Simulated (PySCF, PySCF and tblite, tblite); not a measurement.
**C₇H₁₂O₂: conformers and averaged spectra**

Aim: find the conformers of C₇H₁₂O₂ (`CC(=O)OC1CCCC1`), weigh them, and average their properties.

Computed with tblite 0.8.0 (tight binding) and PySCF 2.14.0 (DFT, with response routines of our own); each step states its level. Atoms count from 0 throughout.

### 1 The molecule as given

21 atoms, charge 0, multiplicity 1; geometry from: MMFF94s geometry.

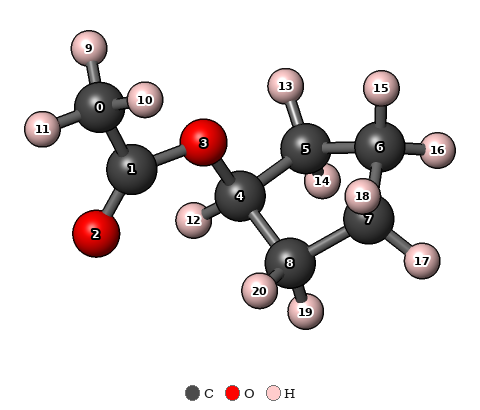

The starting geometry (carbon dark grey, oxygen red, hydrogen pink), atoms numbered.

### 2 GFN2-xTB relaxation, conformer 1

Job settings and geometry (Å):

```
{"job": {"xc": "GFN2-xTB", "basis": "xTB", "kind": "relax"}, "charge": 0, "multiplicity": 1}
C      2.943800     1.326200    -0.302600
C      2.106900     0.125400    -0.636600
O      2.483400    -0.787600    -1.361300
O      0.913600     0.197400     0.008000
C      0.022000    -0.915100    -0.209100
C     -1.083400    -0.869800     0.834400
C     -2.043400     0.209300     0.338800
C     -1.807400     0.330700    -1.159200
C     -0.750700    -0.720600    -1.511800
H      3.117900     1.370700     0.778700
H      2.415800     2.229300    -0.641100
H      3.892500     1.259700    -0.818000
H      0.561700    -1.862400    -0.167700
H     -0.698200    -0.633200     1.834500
H     -1.600900    -1.825300     0.880200
H     -1.835900     1.166700     0.841200
H     -3.079900    -0.053800     0.578400
H     -2.736600     0.161200    -1.732100
H     -1.450500     1.335100    -1.397600
H     -1.241300    -1.653200    -1.794100
H     -0.138200    -0.374000    -2.343900
```

The run is started by

```
OMP_NUM_THREADS=1 python ens_run.py task.json out
```

This one command runs the whole study; its stages follow in the order run.

Log:

```text
step      E/eV     max force
  0    -796.37504    1.940
  1    -796.42655    1.897
  2    -796.45226    0.371
  3    -796.45941    0.206
  4    -796.46581    0.155
  5    -796.46896    0.156
  6    -796.47167    0.121
  7    -796.47293    0.071
  8    -796.47374    0.059
  9    -796.47423    0.052
 10    -796.47457    0.051
 11    -796.47484    0.037
 12    -796.47484    0.037
 13    -796.47495    0.023
 14    -796.47517    0.025
 15    -796.47524    0.027
 16    -796.47539    0.026
 17    -796.47550    0.044
 18    -796.47563    0.037
 19    -796.47572    0.023
 20    -796.47579    0.019
 21    -796.47586    0.026
 22    -796.47593    0.023
 23    -796.47599    0.015
 24    -796.47604    0.018
 25    -796.47608    0.021
 26    -796.47613    0.020
 27    -796.47618    0.017
 28    -796.47624    0.015
 29    -796.47631    0.022
 30    -796.47637    0.023
 31    -796.47643    0.016
 32    -796.47646    0.013
 33    -796.47648    0.012
 34    -796.47651    0.014
 35    -796.47654    0.015
 36    -796.47657    0.012
 37    -796.47659    0.011
 38    -796.47661    0.012
 39    -796.47663    0.017
 40    -796.47666    0.016
 41    -796.47669    0.014
 42    -796.47672    0.015
 43    -796.47675    0.017
 44    -796.47678    0.016
 45    -796.47680    0.011
 46    -796.47683    0.010
 47    -796.47685    0.011
 48    -796.47689    0.018
 49    -796.47694    0.020
 50    -796.47700    0.019
 51    -796.47706    0.019
 52    -796.47712    0.016
 53    -796.47719    0.020
 54    -796.47725    0.018
 55    -796.47729    0.015
 56    -796.47733    0.012
 57    -796.47735    0.009
 58    -796.47737    0.008
 59    -796.47738    0.008
 60    -796.47740    0.009
 61    -796.47741    0.009
 62    -796.47743    0.011
 63    -796.47746    0.014
 64    -796.47751    0.018
 65    -796.47757    0.020
 66    -796.47766    0.024
 67    -796.47776    0.025
 68    -796.47789    0.029
 69    -796.47807    0.035
 70    -796.47837    0.042
 71    -796.47889    0.061
 72    -796.47940    0.107
 73    -796.47946    0.174
 74    -796.48125    0.107
 75    -796.47990    0.367
 76    -796.48292    0.061
 77    -796.48394    0.080
 78    -796.48579    0.096
 79    -796.48655    0.235
 80    -796.48910    0.089
 81    -796.49060    0.082
 82    -796.48948    0.414
 83    -796.49439    0.072
 84    -796.49564    0.096
 85    -796.49639    0.206
 86    -796.49763    0.110
 87    -796.49886    0.069
 88    -796.50236    0.058
 89    -796.50305    0.099
 90    -796.50368    0.047
 91    -796.50403    0.040
 92    -796.50462    0.041
 93    -796.50478    0.036
 94    -796.50500    0.030
 95    -796.50532    0.044
 96    -796.50556    0.042
 97    -796.50582    0.027
 98    -796.50598    0.025
 99    -796.50612    0.025
100    -796.50625    0.024
101    -796.50640    0.022
102    -796.50655    0.022
103    -796.50671    0.022
104    -796.50685    0.023
105    -796.50699    0.023
106    -796.50713    0.024
107    -796.50730    0.024
108    -796.50752    0.034
109    -796.50780    0.046
110    -796.50817    0.057
111    -796.50865    0.063
112    -796.50927    0.054
113    -796.50990    0.076
114    -796.51059    0.065
115    -796.51129    0.077
116    -796.51223    0.071
117    -796.51307    0.065
118    -796.51408    0.052
119    -796.51482    0.070
120    -796.51561    0.089
121    -796.51638    0.074
122    -796.51746    0.073
123    -796.51783    0.051
124    -796.51823    0.037
125    -796.51859    0.032
126    -796.51895    0.074
127    -796.51932    0.048
128    -796.51959    0.037
129    -796.51994    0.050
130    -796.52008    0.030
131    -796.52034    0.033
132    -796.52047    0.017
133    -796.52052    0.020
134    -796.52054    0.010
135    -796.52057    0.009
136    -796.52061    0.014
137    -796.52063    0.013
138    -796.52066    0.012
139    -796.52069    0.015
140    -796.52071    0.011
141    -796.52072    0.009
142    -796.52074    0.007
143    -796.52075    0.008
144    -796.52077    0.008
145    -796.52077    0.007
146    -796.52078    0.007
147    -796.52079    0.005
148    -796.52079    0.005
149    -796.52080    0.005
150    -796.52081    0.006
151    -796.52081    0.006
152    -796.52082    0.007
153    -796.52082    0.008
154    -796.52083    0.009
155    -796.52084    0.009
156    -796.52086    0.012
157    -796.52089    0.015
158    -796.52092    0.017
159    -796.52097    0.019
160    -796.52105    0.021
161    -796.52114    0.022
162    -796.52124    0.027
163    -796.52133    0.042
164    -796.52135    0.075
165    -796.52152    0.026
166    -796.52162    0.035
167    -796.52172    0.037
168    -796.52177    0.037
169    -796.52182    0.018
170    -796.52188    0.013
171    -796.52192    0.013
172    -796.52194    0.009
173    -796.52196    0.010
174    -796.52197    0.006
175    -796.52198    0.007
176    -796.52198    0.008
177    -796.52199    0.006
178    -796.52199    0.004
```

The energy fell by 0.147 eV, and the atoms moved 0.60 Å (root mean square).

GFN2-xTB relaxation, conformer 2:

Job settings and geometry (Å):

```
{"job": {"xc": "GFN2-xTB", "basis": "xTB", "kind": "relax"}, "charge": 0, "multiplicity": 1}
C      3.537200    -0.078600    -0.219000
C      2.227600     0.375100     0.373600
O      2.097200     1.285700     1.147800
O      1.220800    -0.381600    -0.072300
C     -0.090900    -0.076300     0.400500
C     -0.794400     0.985600    -0.446500
C     -2.272500     0.792900    -0.086400
C     -2.423700    -0.717900     0.236200
C     -0.998400    -1.295000     0.250800
H      3.737600    -1.101500     0.092500
H      4.336100     0.575100     0.118500
H      3.470500    -0.060600    -1.304200
H     -0.020900     0.255500     1.443800
H     -0.615200     0.758100    -1.505500
H     -0.429100     1.994400    -0.235600
H     -2.937000     1.114700    -0.908500
H     -2.520600     1.399800     0.805400
H     -2.905800    -0.854200     1.218400
H     -3.045200    -1.234600    -0.512000
H     -0.847600    -2.025000     1.047100
H     -0.759400    -1.774000    -0.703100
```

Log:

```text
step      E/eV     max force
  0    -796.46738    0.527
  1    -796.47857    0.252
  2    -796.48369    0.186
  3    -796.48476    0.088
  4    -796.48522    0.063
  5    -796.48547    0.065
  6    -796.48568    0.034
  7    -796.48587    0.026
  8    -796.48594    0.020
  9    -796.48599    0.017
 10    -796.48602    0.016
 11    -796.48605    0.014
 12    -796.48608    0.013
 13    -796.48612    0.015
 14    -796.48617    0.018
 15    -796.48623    0.020
 16    -796.48630    0.020
 17    -796.48635    0.015
 18    -796.48638    0.011
 19    -796.48640    0.011
 20    -796.48643    0.011
 21    -796.48646    0.012
 22    -796.48648    0.010
 23    -796.48650    0.011
 24    -796.48652    0.011
 25    -796.48654    0.009
 26    -796.48655    0.011
 27    -796.48658    0.014
 28    -796.48661    0.014
 29    -796.48665    0.013
 30    -796.48668    0.011
 31    -796.48670    0.013
 32    -796.48673    0.014
 33    -796.48676    0.016
 34    -796.48681    0.017
 35    -796.48686    0.016
 36    -796.48691    0.017
 37    -796.48697    0.016
 38    -796.48703    0.017
 39    -796.48708    0.016
 40    -796.48713    0.017
 41    -796.48719    0.021
 42    -796.48730    0.029
 43    -796.48744    0.033
 44    -796.48760    0.032
 45    -796.48772    0.022
 46    -796.48778    0.017
 47    -796.48784    0.019
 48    -796.48792    0.026
 49    -796.48801    0.028
 50    -796.48810    0.023
 51    -796.48817    0.023
 52    -796.48824    0.021
 53    -796.48832    0.022
 54    -796.48842    0.020
 55    -796.48853    0.030
 56    -796.48875    0.054
 57    -796.48908    0.067
 58    -796.48899    0.145
 59    -796.49016    0.067
 60    -796.49104    0.080
 61    -796.48028    0.515
 62    -796.49314    0.068
 63    -796.49404    0.058
 64    -796.49163    0.393
 65    -796.49677    0.061
 66    -796.49812    0.063
 67    -796.49201    0.419
 68    -796.49990    0.058
 69    -796.50072    0.055
 70    -796.50167    0.124
 71    -796.50227    0.054
 72    -796.50266    0.038
 73    -796.50333    0.038
 74    -796.50357    0.035
 75    -796.50384    0.039
 76    -796.50401    0.046
 77    -796.50414    0.034
 78    -796.50423    0.029
 79    -796.50435    0.031
 80    -796.50448    0.029
 81    -796.50464    0.029
 82    -796.50484    0.029
 83    -796.50509    0.033
 84    -796.50534    0.036
 85    -796.50561    0.042
 86    -796.50590    0.051
 87    -796.50629    0.058
 88    -796.50682    0.076
 89    -796.50751    0.060
 90    -796.50794    0.130
 91    -796.50897    0.066
 92    -796.50979    0.053
 93    -796.51063    0.066
 94    -796.51127    0.068
 95    -796.51203    0.066
 96    -796.51294    0.041
 97    -796.51324    0.036
 98    -796.51371    0.049
 99    -796.51413    0.040
100    -796.51446    0.025
101    -796.51466    0.032
102    -796.51476    0.032
103    -796.51494    0.031
104    -796.51510    0.032
105    -796.51523    0.025
106    -796.51532    0.020
107    -796.51540    0.019
108    -796.51553    0.026
109    -796.51566    0.033
110    -796.51587    0.035
111    -796.51617    0.036
112    -796.51658    0.038
113    -796.51691    0.036
114    -796.51714    0.071
115    -796.51753    0.043
116    -796.51785    0.028
117    -796.51822    0.031
118    -796.51851    0.033
119    -796.51868    0.034
120    -796.51877    0.055
121    -796.51891    0.028
122    -796.51903    0.019
123    -796.51918    0.016
124    -796.51930    0.021
125    -796.51938    0.020
126    -796.51944    0.014
127    -796.51947    0.013
128    -796.51949    0.013
129    -796.51952    0.011
130    -796.51955    0.009
131    -796.51957    0.010
132    -796.51958    0.010
133    -796.51959    0.009
134    -796.51961    0.009
135    -796.51963    0.011
136    -796.51964    0.012
137    -796.51966    0.009
138    -796.51968    0.006
139    -796.51969    0.006
140    -796.51969    0.006
141    -796.51970    0.005
142    -796.51970    0.005
143    -796.51970    0.004
144    -796.51971    0.003
```

Relaxing gained 0.052 eV and moved the atoms by 0.68 Å on average (rms).

### 3 GFN2-xTB relaxation, conformer 3

Job settings and geometry (Å):

```
{"job": {"xc": "GFN2-xTB", "basis": "xTB", "kind": "relax"}, "charge": 0, "multiplicity": 1}
C      3.226400    -0.260300    -0.850400
C      1.752600    -0.386300    -0.546200
O      1.139500    -1.420200    -0.568700
O      1.247700     0.811500    -0.241600
C     -0.132600     0.964300     0.111500
C     -1.100400     0.615400    -1.032700
C     -2.308800    -0.003400    -0.335100
C     -1.668800    -0.816300     0.786200
C     -0.574600     0.110900     1.317900
H      3.584900    -1.205300    -1.301200
H      3.769000    -0.063000     0.103200
H      3.392900     0.601000    -1.535300
H     -0.187800     2.029900     0.353800
H     -0.633300    -0.128200    -1.677900
H     -1.351300     1.488400    -1.633500
H     -2.905400    -0.614100    -1.010200
H     -2.945600     0.779500     0.081600
H     -2.377600    -1.104100     1.560800
H     -1.213600    -1.714200     0.369500
H     -0.969400     0.762600     2.097800
H      0.265800    -0.443000     1.732700
```

Log:

```text
step      E/eV     max force
  0    -796.43735    0.841
  1    -796.45965    0.408
  2    -796.46742    0.259
  3    -796.46832    0.129
  4    -796.46868    0.132
  5    -796.46881    0.055
  6    -796.46885    0.028
  7    -796.46889    0.014
  8    -796.46890    0.014
  9    -796.46891    0.009
 10    -796.46892    0.004
 11    -796.46892    0.005
 12    -796.46892    0.004
```

Gain 0.032 eV; displacement 0.01 Å root mean square.

### 4 Shieldings, conformer 1: PBE0/pcSseg-1 in chloroform

Job settings and geometry (Å):

```
{"job": {"xc": "PBE0", "basis": "pcSseg-1", "solvent": "chloroform", "kind": "nmr", "pop": true}, "charge": 0, "multiplicity": 1}
C      3.201017     1.104928    -0.360857
C      2.213455    -0.002690    -0.629882
O      2.452923    -1.006410    -1.247913
O      1.032877     0.272946    -0.072649
C     -0.014762    -0.695200    -0.221846
C     -1.018943    -0.482879     0.922835
C     -2.370709    -0.220369     0.252996
C     -1.994695     0.385759    -1.095943
C     -0.800150    -0.462801    -1.521829
H      3.455774     1.102837     0.696613
H      2.753008     2.064866    -0.601955
H      4.097778     0.945046    -0.951048
H      0.449426    -1.686707    -0.211396
H     -0.698299     0.391347     1.489658
H     -1.051128    -1.336273     1.597301
H     -3.003074     0.435371     0.848780
H     -2.900457    -1.161454     0.097565
H     -2.809641     0.350439    -1.816752
H     -1.686564     1.423727    -0.964480
H     -1.138841    -1.421714    -1.914067
H     -0.177914     0.016171    -2.275978
```

Log:

```text
coarse grid: 17216 points
cycle   1  E = -423.6741592303  dE =  1.335e+00  |g| = 9.093e-01  |ddm| = 3.985e+00
cycle   2  E = -423.4363180216  dE =  2.378e-01  |g| = 1.469e+00  |ddm| = 1.496e+00
cycle   3  E = -423.8238346247  dE = -3.875e-01  |g| = 2.237e-01  |ddm| = 1.024e+00
cycle   4  E = -423.8327971277  dE = -8.963e-03  |g| = 7.213e-02  |ddm| = 1.804e-01
cycle   5  E = -423.8335878080  dE = -7.907e-04  |g| = 2.237e-02  |ddm| = 4.891e-02
cycle   6  E = -423.8336890576  dE = -1.012e-04  |g| = 4.533e-03  |ddm| = 1.633e-02
cycle   7  E = -423.8336931060  dE = -4.048e-06  |g| = 1.122e-03  |ddm| = 3.802e-03
final grid: 165336 points
cycle   8  E = -423.9095622441  dE = -4.026e-05  |g| = 1.460e-02  |ddm| = 3.456e-02
cycle   9  E = -423.9095177343  dE =  4.451e-05  |g| = 2.132e-02  |ddm| = 2.279e-02
cycle  10  E = -423.9096044577  dE = -8.672e-05  |g| = 1.791e-03  |ddm| = 1.342e-02
cycle  11  E = -423.9096050449  dE = -5.872e-07  |g| = 3.908e-04  |ddm| = 1.260e-03
cycle  12  E = -423.9096050654  dE = -2.044e-08  |g| = 2.070e-04  |ddm| = 3.616e-04
cycle  13  E = -423.9096050732  dE = -7.809e-09  |g| = 3.802e-05  |ddm| = 1.530e-04
cycle  14  E = -423.9096050734  dE = -2.767e-10  |g| = 9.110e-06  |ddm| = 3.685e-05
converged SCF energy = -423.9096050734

GIAO shielding tensors (ppm)
atom      isotropic    diamagn.    paramagn.     s11        s22        s33       span
  0 C      162.790     247.876     -85.086    139.630    153.522    195.217     55.588
  1 C        8.299     248.912    -240.613    -88.450     39.431     73.917    162.366
  2 O      -93.695     405.000    -498.695   -375.055   -198.351    292.320    667.376
  3 O       88.010     405.759    -317.749    -86.360    146.733    203.659    290.019
  4 C      109.215     247.630    -138.415     71.235    117.032    139.378     68.144
  5 C      151.704     247.644     -95.939    123.143    157.766    174.204     51.061
  6 C      157.064     249.870     -92.806    130.706    165.592    174.893     44.186
  7 C      158.492     249.191     -90.699    136.174    166.502    172.801     36.626
  8 C      147.414     249.207    -101.793    125.565    150.847    165.829     40.263
  9 H       29.272      27.926       1.347     25.574     28.175     34.068      8.493
 10 H       29.473      29.094       0.379     25.224     29.415     33.780      8.556
 11 H       29.853      25.866       3.987     25.651     28.083     35.826     10.174
 12 H       26.315      34.325      -8.010     22.850     26.832     29.264      6.415
 13 H       29.942      32.171      -2.229     24.775     29.320     35.732     10.957
 14 H       29.395      31.027      -1.631     24.583     27.688     35.915     11.332
 15 H       29.749      29.615       0.134     25.147     26.838     37.262     12.115
 16 H       30.318      30.453      -0.135     25.490     27.782     37.684     12.194
 17 H       30.007      29.483       0.524     25.129     27.057     37.835     12.706
 18 H       30.165      31.563      -1.398     26.072     27.985     36.437     10.365
 19 H       29.990      31.877      -1.887     24.883     28.436     36.649     11.766
 20 H       29.994      32.483      -2.488     25.252     29.535     35.196      9.945
```

It took 43 s on 1 thread of Arm Neoverse V1, shared host; peak memory 1.1 GiB.

This run: HOMO -7.99 eV, LUMO 0.44 eV; dipole 2.52 D.

### 5 Shieldings, conformer 2: PBE0/pcSseg-1 in chloroform

Job settings and geometry (Å):

```
{"job": {"xc": "PBE0", "basis": "pcSseg-1", "solvent": "chloroform", "kind": "nmr", "pop": false}, "charge": 0, "multiplicity": 1}
C      3.366428    -0.203394    -0.570072
C      2.201028     0.358157     0.204338
O      2.241043     1.337800     0.900754
O      1.107399    -0.384204     0.018605
C     -0.086011     0.029002     0.695027
C     -0.817270     1.136420    -0.086084
C     -2.277684     0.692052    -0.130833
C     -2.173953    -0.827359    -0.225254
C     -1.055226    -1.160814     0.761698
H      3.504682    -1.250509    -0.314329
H      4.263479     0.362168    -0.339052
H      3.153668    -0.138345    -1.634451
H      0.206372     0.376768     1.691560
H     -0.407602     1.171266    -1.097153
H     -0.680424     2.113704     0.371957
H     -2.816973     1.132200    -0.967808
H     -2.783503     0.973144     0.794047
H     -3.106610    -1.331442     0.021717
H     -1.879740    -1.114829    -1.235153
H     -1.456462    -1.250285     1.770937
H     -0.536353    -2.084042     0.511137
```

Log:

```text
coarse grid: 17216 points
cycle   1  E = -423.6743025121  dE =  1.335e+00  |g| = 9.085e-01  |ddm| = 3.991e+00
cycle   2  E = -423.4373186315  dE =  2.370e-01  |g| = 1.467e+00  |ddm| = 1.469e+00
cycle   3  E = -423.8235633594  dE = -3.862e-01  |g| = 2.253e-01  |ddm| = 1.002e+00
cycle   4  E = -423.8326693310  dE = -9.106e-03  |g| = 7.119e-02  |ddm| = 1.788e-01
cycle   5  E = -423.8334330650  dE = -7.637e-04  |g| = 2.246e-02  |ddm| = 4.740e-02
cycle   6  E = -423.8335353917  dE = -1.023e-04  |g| = 4.507e-03  |ddm| = 1.633e-02
cycle   7  E = -423.8335393940  dE = -4.002e-06  |g| = 1.134e-03  |ddm| = 3.830e-03
final grid: 165336 points
cycle   8  E = -423.9091602116  dE = -3.896e-05  |g| = 1.462e-02  |ddm| = 3.525e-02
cycle   9  E = -423.9091160565  dE =  4.416e-05  |g| = 2.130e-02  |ddm| = 2.246e-02
cycle  10  E = -423.9092024829  dE = -8.643e-05  |g| = 1.661e-03  |ddm| = 1.315e-02
cycle  11  E = -423.9092029928  dE = -5.099e-07  |g| = 3.916e-04  |ddm| = 1.188e-03
cycle  12  E = -423.9092030137  dE = -2.089e-08  |g| = 2.026e-04  |ddm| = 3.508e-04
cycle  13  E = -423.9092030211  dE = -7.401e-09  |g| = 3.686e-05  |ddm| = 1.454e-04
cycle  14  E = -423.9092030213  dE = -2.545e-10  |g| = 8.839e-06  |ddm| = 3.516e-05
converged SCF energy = -423.9092030213

GIAO shielding tensors (ppm)
atom      isotropic    diamagn.    paramagn.     s11        s22        s33       span
  0 C      162.825     247.827     -85.002    139.945    153.153    195.377     55.432
  1 C        8.037     249.436    -241.400    -87.971     38.055     74.025    161.996
  2 O      -94.010     405.647    -499.657   -370.909   -199.825    288.702    659.611
  3 O       84.475     405.656    -321.181    -83.520    157.206    179.738    263.258
  4 C      108.708     248.429    -139.721     69.642    114.557    141.925     72.283
  5 C      147.991     249.696    -101.704    118.710    154.598    170.666     51.956
  6 C      156.402     249.963     -93.561    129.622    165.651    173.933     44.311
  7 C      157.838     248.953     -91.115    135.736    164.932    172.846     37.111
  8 C      151.268     247.754     -96.487    123.655    159.091    171.058     47.403
  9 H       29.369      27.996       1.373     25.306     28.838     33.964      8.657
 10 H       29.876      25.948       3.927     25.606     28.156     35.865     10.260
 11 H       29.372      28.728       0.644     25.519     28.700     33.896      8.377
 12 H       26.445      34.335      -7.890     22.959     27.161     29.215      6.256
 13 H       30.423      33.295      -2.872     25.480     30.438     35.351      9.871
 14 H       29.137      32.158      -3.021     24.037     28.796     34.578     10.541
 15 H       29.798      29.687       0.111     25.014     26.922     37.458     12.444
 16 H       30.293      30.725      -0.432     25.527     27.953     37.400     11.873
 17 H       29.977      29.256       0.721     25.214     27.022     37.693     12.479
 18 H       30.039      31.316      -1.277     25.943     27.815     36.360     10.417
 19 H       29.735      31.048      -1.313     24.660     28.042     36.503     11.843
 20 H       29.776      31.419      -1.643     25.225     28.339     35.764     10.539
```

Run time: 40 s. Hardware: 1 thread of Arm Neoverse V1, shared host; peak memory 1.1 GiB.

This run: HOMO -7.99 eV, LUMO 0.45 eV; dipole 2.51 D.

(Continued in part 2 of 4.)
